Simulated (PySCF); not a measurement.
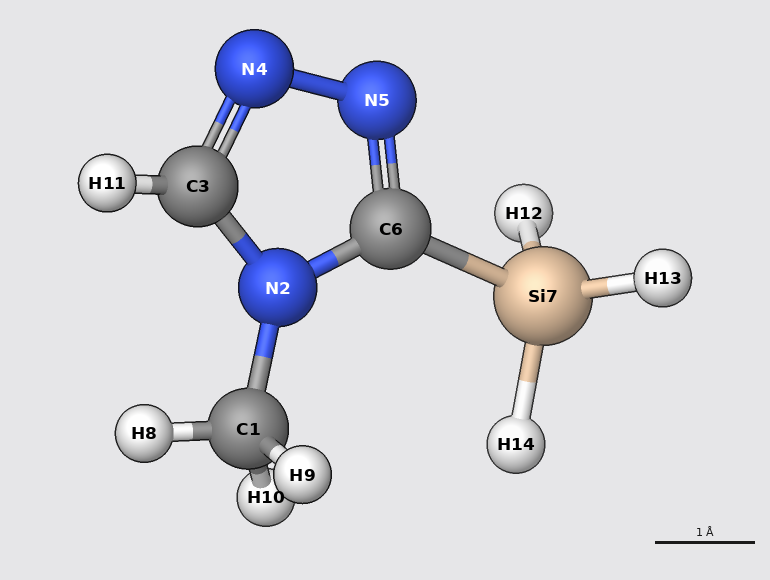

Orthographic view with a scale bar. Geometry: a distorted geometry made from a computed GFN2-xTB structure, not a minimum.

Write Cartesian coordinates in Å in the frame of the picture: x to the right, y up, z towards the viewer, origin at the mean of the atomic positions.

```xyz
14
C3H7N3Si
C   -0.97  -1.36   0.42
N   -0.67   0.07   0.29
C   -1.48   1.10   0.72
N   -0.91   2.29   0.56
N    0.34   1.97  -0.02
C    0.48   0.67  -0.09
Si   2.03  -0.02  -0.92
H   -2.03  -1.41   0.70
H   -0.42  -1.83   1.28
H   -0.79  -2.06  -0.48
H   -2.40   1.13   1.25
H    1.83   0.82  -2.25
H    3.24   0.17  -0.26
H    1.75  -1.52  -1.19
```

Run time: the PBE0/pcSseg-1 NMR shielding run behind this (14 atoms in its input) took 15 s of wall time on one thread of Arm Neoverse V2, with a peak memory of 0.74 GiB. The host was shared with other jobs.
